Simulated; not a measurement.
# Σ5 (310) boundary in bcc W with Re (substitutional): structure and resistance, part 2 of 2

How much does the Σ5 (310) boundary in bcc W with Re (substitutional) reflect electrons?

unnamed code; plane-wave DFT, PBE, PAW files; relaxation of a bicrystal slab with its lowest layers held; PAW set soft_1 (the session's first sound run).

So far. Step 2 (Relaxing the bicrystal): The largest force component on a free atom ends at 0.0058 eV/Å, under the tolerance of 0.03, after 7 steps.

**3. Transmission across the boundary**

This step: plane-wave DFT, PBE, PAW files; ballistic transport by layer matching (Landauer), zero bias; boundary relaxed in a short slab, bulk layers laid on; PAW set soft_1.

System of this step: Σ5 (310) boundary in bcc W with Re (substitutional). The cell holds 43 atoms: 42 W and 1 Re. Cell: a = 5.248 Å, b = 3.165 Å, c = 50.400 Å, α = 90.0°, β = 90.0°, γ = 72.5°. It derives from W. Regions: lower grain, 17 atoms (17 W); boundary, 12 atoms (11 W and 1 Re); upper grain, 14 atoms (14 W). Vacuum lies along c.

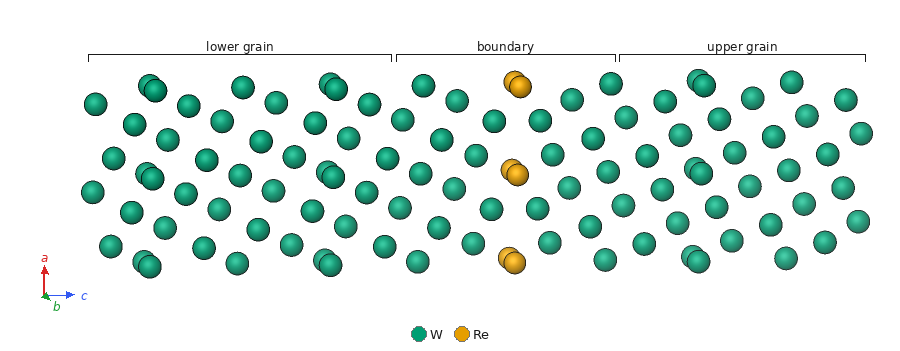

The cell of this step (tungsten teal, rhenium orange). 2×1×1 cells are drawn. Some periodic images of atoms are drawn too.

Contents of input.yaml:

```yaml
crystal:
  lattice:
    - [5.2482270683, 0.0, 0.0]
    - [0.9542231033, 3.0175184024, 0.0]
    - [0.0, 0.0, 50.4003364727]
  atoms:
    - { symbol: W, position: [-9.2, -6.8999999999, 0.0793645495] }
    - { symbol: W, position: [-8.8, -6.5999999999, 0.0992215129] }
    - { symbol: W, position: [-8.4, -6.2999999999, 0.1190784762] }
    - { symbol: W, position: [-8.0, -5.9999999999, 0.1389354396] }
    - { symbol: W, position: [-7.6, -5.6999999999, 0.1587924029] }
    - { symbol: W, position: [-7.2, -5.3999999999, 0.1786493662] }
    - { symbol: W, position: [-6.8, -5.0999999999, 0.1985063296] }
    - { symbol: W, position: [-6.4, -4.7999999999, 0.2183632929] }
    - { symbol: W, position: [-6.0, -4.4999999999, 0.2382202563] }
    - { symbol: W, position: [-5.6, -4.1999999999, 0.2580772196] }
    - { symbol: W, position: [-5.2, -3.9, 0.277934183] }
    - { symbol: W, position: [-4.8, -3.6, 0.2977911463] }
    - { symbol: W, position: [-4.4, -3.3, 0.3176481097] }
    - { symbol: W, position: [-4.0, -3.0, 0.337505073] }
    - { symbol: W, position: [-3.6, -2.7, 0.3573620363] }
    - { symbol: W, position: [-3.2, -2.4, 0.3772189997] }
    - { symbol: W, position: [-2.8, -2.1, 0.397075963] }
    - { symbol: W, position: [0.6, 0.2, 0.4169329264] }
    - { symbol: W, position: [0.0023323962, 0.4988338019, 0.4365694791] }
    - { symbol: W, position: [0.4019830922, 0.7990084539, 0.4566584259] }
    - { symbol: W, position: [0.8044457049, 0.0977771475, 0.4766066268] }
    - { symbol: W, position: [0.1982587007, 0.4008706497, 0.497603732] }
    - { symbol: W, position: [0.6025532015, 0.6987233992, 0.5144356333] }
    - { symbol: Re, position: [0.007924145, -0.0039620725, 0.5400497696] }
    - { symbol: W, position: [0.6056703059, 0.6971648471, 0.5650423818] }
    - { symbol: W, position: [0.2004377034, 0.3997811483, 0.5816833829] }
    - { symbol: W, position: [0.8053352915, 0.0973323542, 0.6030071125] }
    - { symbol: W, position: [0.4019573722, 0.7990213139, 0.6229698053] }
    - { symbol: W, position: [0.0056366472, 0.4971816764, 0.6426379637] }
    - { symbol: W, position: [-2.3943633528, -1.8028183236, 0.662494927] }
    - { symbol: W, position: [-2.7943633528, -2.1028183236, 0.6823518903] }
    - { symbol: W, position: [-3.1943633528, -2.4028183236, 0.7022088537] }
    - { symbol: W, position: [-3.5943633528, -2.7028183236, 0.722065817] }
    - { symbol: W, position: [-3.9943633528, -3.0028183236, 0.7419227804] }
    - { symbol: W, position: [-4.3943633528, -3.3028183236, 0.7617797437] }
    - { symbol: W, position: [-4.7943633528, -3.6028183236, 0.7816367071] }
    - { symbol: W, position: [-5.1943633528, -3.9028183235, 0.8014936704] }
    - { symbol: W, position: [-5.5943633528, -4.2028183235, 0.8213506338] }
    - { symbol: W, position: [-5.9943633528, -4.5028183235, 0.8412075971] }
    - { symbol: W, position: [-6.3943633528, -4.8028183235, 0.8610645604] }
    - { symbol: W, position: [-6.7943633528, -5.1028183235, 0.8809215238] }
    - { symbol: W, position: [-7.1943633528, -5.4028183235, 0.9007784871] }
    - { symbol: W, position: [-7.5943633528, -5.7028183235, 0.9206354505] }
kpoints:
  mp_grid: { grid: [8, 8, 1] }
hamiltonian:
  xc: pbe
  pseudopotentials: { kind: paw, paw: { folder: soft_1 } }
scf:
  occupations: { method: fermi_dirac, width: 0.1 }
output:
  transmission:
    leads: [[9, 10], [34, 35]]
    kmesh: [20, 20]
    e_range: [-0.1, 0.1]
    de: 0.05
  write_potential: true
  write_density: true
  volumetric_format: npy
  elf: true
```

Command:

```sh
$ dft run input.yaml --threads 4 --pin off --max-ram 15360MiB --backend cpu --events-out ev --progress --plain --runs-dir out
```

Numbers of over 12 decimals in the logs are rounded to 6 here.

Log:

```text
[...]
Crystal: 43 atoms, lattice volume = 798.171 Å³
Basis set: ecut = 420 eV, 15677 PW (Γ)
Bands: 362, of which v1, the nominal top of the filled ones, is band 302 counted from 1 (301 counted from 0)
Symmetry: 2 space group operations
[...]
k-points: 21 of 64 (time reversal used)
[...]
SCF iter   1: F=—  HF=-447081.927945 eV  |F-HF|=—  |Δ(HF+E_count)|=         —  Δρ=6.32e-2  dr2=4.65e2  ethr=3.10e-3  ⟨swp⟩=6.1  Hψ=27586  notcnv=0
[...]
SCF iter  12: F=-447068.052182 eV  HF=-447068.052182 eV  |F-HF|=3.73e-8  |Δ(HF+E_count)|=   3.03e-9  Δρ=1.20e-6  dr2=5.51e-8  ethr=1.66e-11  ⟨swp⟩=17.2  Hψ=26687  notcnv=0
SCF 1 converged in 12 iterations: F = -447068.052182 eV  dr2 = 5.51e-8
[...]
transmission: 435 of 4329 steps passed
transmission: 868 of 4329 steps passed
[...]
transmission: 4329 of 4329 steps passed
WARN: The output density's exchange-correlation potential varies sharply where the density is thin. Do not read a vacuum level from v_tot or v_xc, or from such a field of the output density. On a cell that repeats whose density bears no net charge and no dipole along the vacuum's axis use v_es (v_loc + v_h of the components); under efield.dipole_correction with no amplitude use v_es + v_field, which holds any externa [...]
SCF converged after 12 iterations
Free energy (F): -447068.052182 eV
[...]
Internal energy: -447067.203196 eV  (E = F + TS)
E sigma→0 (E₀):  -447067.627689 eV
Entropy (-TS):   -0.848986 eV (-19.744 meV/atom)
Fermi energy:    18.571974 eV
[...]
--- Band table (eV; the first three rows and the last of 21) ---
  k-point 0: bands = [... 298 lower, 18.4347, 18.4781, 18.5426, 18.5557, 18.5604, 18.5853, 18.6532, 18.6600, ... 56 higher]
  k-point 1: bands = [... 298 lower, 18.1345, 18.1824, 18.2715, 18.3317, 18.4062, 18.4612, 18.5557, 18.6256, ... 56 higher]
  k-point 2: bands = [... 298 lower, 17.8100, 17.9007, 17.9200, 18.3280, 18.5945, 18.6406, 18.6815, 18.8057, ... 56 higher]
  k-point 20: bands = [... 298 lower, 18.5911, 18.7046, 18.7103, 18.7580, 18.7980, 18.8112, 18.8527, 18.8786, ... 56 higher]
--- Transmission ---
  basis      : 141 plane waves across, 39 finite elements along
  points     : 111, standing for a mesh of 20 x 20
  energies   : 5 from -0.100000 to 0.100000 eV about the Fermi level, 0.050000 eV apart; the leads are filled to 0.000000 eV, and channels, transmission and decay are at 0.000000 eV
  crystal 0  : W2, at the sites [9, 10], period 2.0016 Å, over 18.01 Å; its Hamiltonian steps by up to 15.9 meV
    offset         : up to 0.0000 Å between an atom of the period and one for which it stands
    channels       : 1.900000e0 a spin
    conductance    : none, the energies end too early or step too widely for 300 K: set another output.transmission.e_range or a lower de, or, where they end at an eighth of basis.ecutwfc, a higher one
    slowest decay  : 0.0321 /Å at (0.0000, 0.3000)
[...]
channels       : 1.895000e0 a spin
[...]
slowest decay  : 0.0337 /Å at (0.0000, 0.3000)
  junction   : crystal 0 to crystal 1, 12.51 to 37.89 Å
    transmission   : 8.973146e-1 a spin
[...]
```

The job ended after 17 min (4 threads of Arm Neoverse V1, shared host; peak memory 8.9 GiB).

Reading the cycles: dr2 is the Hartree energy of the density residual (eV), the measure of convergence; HF is the Harris–Foulkes estimate of the energy, which meets the free energy F at convergence.

This step gave:

| Quantity | Value |
| --- | --- |
| free energy | -447068.0522 eV |
| energy at zero smearing | -447067.6277 eV |
| Fermi energy | 18.57 eV |
| cell area | 15.84 Å² |
| transmission per spin nearest the Fermi level | 0.8973 |
| open channels per spin nearest the Fermi level | 1.9 |
| open channels per spin, upper lead | 1.895 |
| step of the lead's potential | 15.9 meV |
| step of the upper lead's potential | 14.2 meV |

Per spin. Transmission, zone mean against energy, zero at the Fermi level:

```
energy (eV)  transmission, zone mean
    -0.1000                    0.853
    -0.0500                    0.875
     0.0000                    0.897
     0.0500                    0.948
     0.1000                    0.978
```

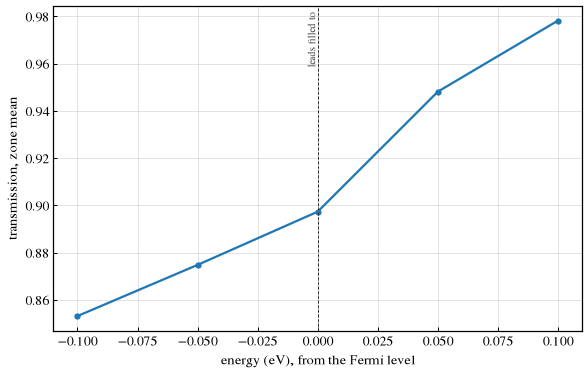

Transmission, zone mean against energy.

Per spin. The open channels, zone mean by energy, zero at the Fermi level:

```
energy (eV)  lead  upper lead
    -0.1000  1.82        1.82
    -0.0500  1.87        1.88
     0.0000   1.9        1.90
     0.0500  2.04        2.02
     0.1000  2.06        2.06
```

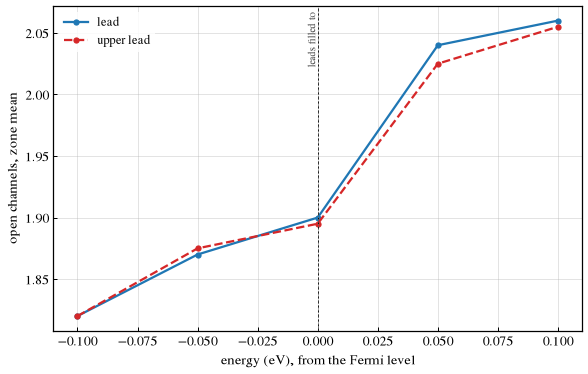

Open channels, zone mean, plotted against energy.

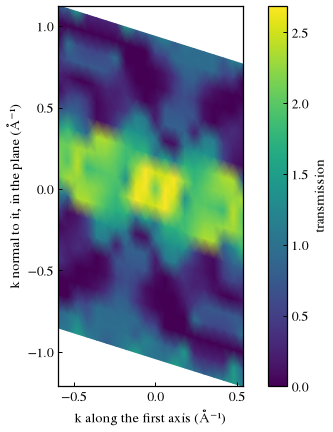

Transmission over k1 and k2. At 0.0000 eV from the Fermi level.

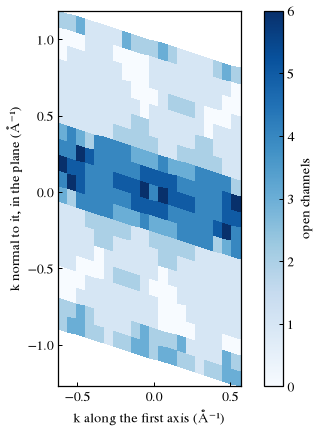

Open channels over k1 and k2. At 0.0000 eV from the Fermi level.

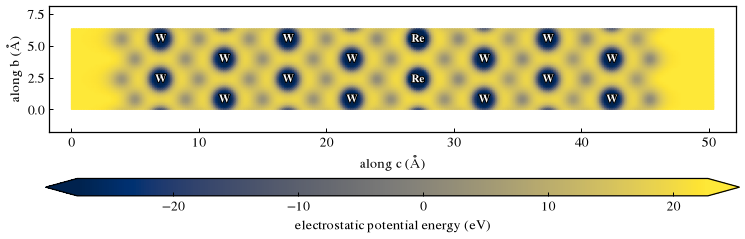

Electrostatic potential energy in the cb plane at fractional x = 0.000, with atoms of W and Re within 0.2 Å of it. With pseudopotentials it is smooth inside the atoms' cores, unlike the true potential. The map starts off the cell's origin, so that atoms lie inside it.

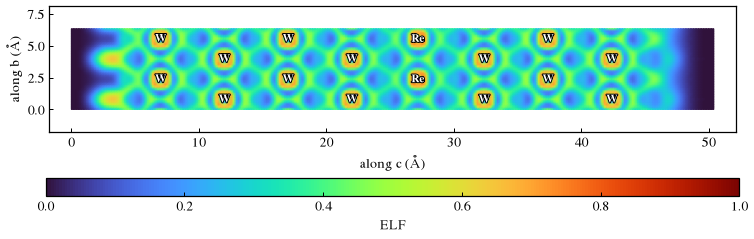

ELF in the cb plane at fractional x = 0.000, with atoms of W and Re within 0.2 Å of it. It is the smooth field of the valence electrons, not physical close to the nuclei. The map starts off the cell's origin, so that atoms lie inside it.

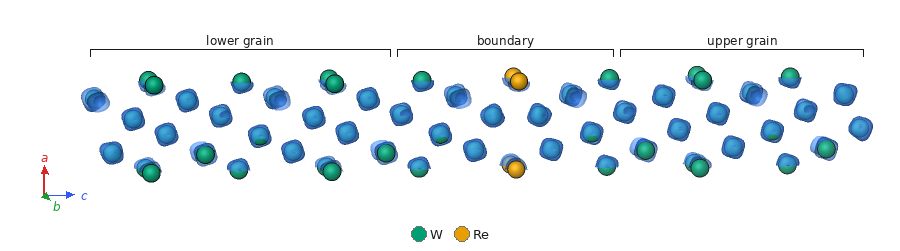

Surface of ELF = 0.66.

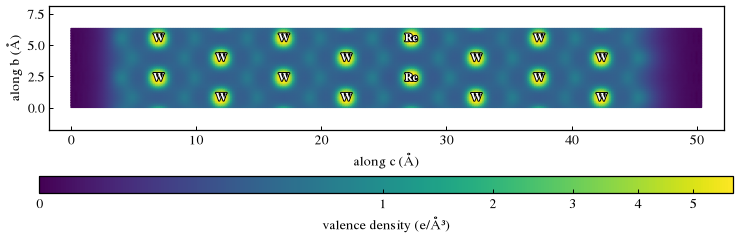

Valence density in the cb plane at fractional x = 0.000, with atoms of W and Re within 0.2 Å of it. It is the smooth field of the valence electrons, not physical close to the nuclei. The map starts off the cell's origin, so that atoms lie inside it. The colour scale is stretched toward low values.

Over the solved energies the transmission per spin lies between 0.853 and 0.978, out of 1.94 channels of the lead on average (up to 2.06).

**4. Specific resistance**

This step: plane-wave DFT, PBE, PAW files; ballistic transport by layer matching (Landauer), zero bias; specific resistance of the boundary; PAW set soft_1.

This step gave:

```
area resistance                      : 1.190 fΩ m²
T over the leads' mean channel count : 0.4702
```

Averaged over the energies near the Fermi level, 47.0 % of the channels pass, which makes 1.19 fΩ m².

By hand, with T and the leads' channels N averaged over the energies near the Fermi level: RA = A (h/2e²)(1/T − ½[1/N₁ + 1/N₂]) = 15.84×10⁻²⁰ m² × 12 906 Ω × (1/0.9103 − ½[1/1.938 + 1/1.934]) = 1.19 fΩ m².

**5. Results**

```yaml
specific_resistance_of_the_boundary: 1.19 fΩ m²
share_of_channels_that_pass: 0.470
```

What this shows: The boundary has a specific resistance of 1.2 fΩ m². The boundary reflects 53 % of the channels; 1.2 fΩ m² is 12×10⁻¹² Ω·cm². That equals the resistance of 22 nm of bulk W at 300 K (measured 5.44 µΩ cm, CRC Handbook of Chemistry and Physics, 84th ed., 2003, Electrical Resistivity of Pure Metals). One Re in 15.8 Å² of boundary is a high coverage. Each plane of this narrow cell holds one atom, so the solute fills a whole plane. One starting structure was relaxed; another shift or atom count at the boundary may lie lower. Spin-orbit coupling is left out, which matters for Re and W.

[Logs are printed without paths, hosts, clocks, repeated set-up lines and the standing remarks that a program may print on its own settings, such as how far it seeks lower states.]

[Hosts, paths, dates, database ids (printed as entryN), source tags and the programs' standing remarks are cut or masked in the printed files.]
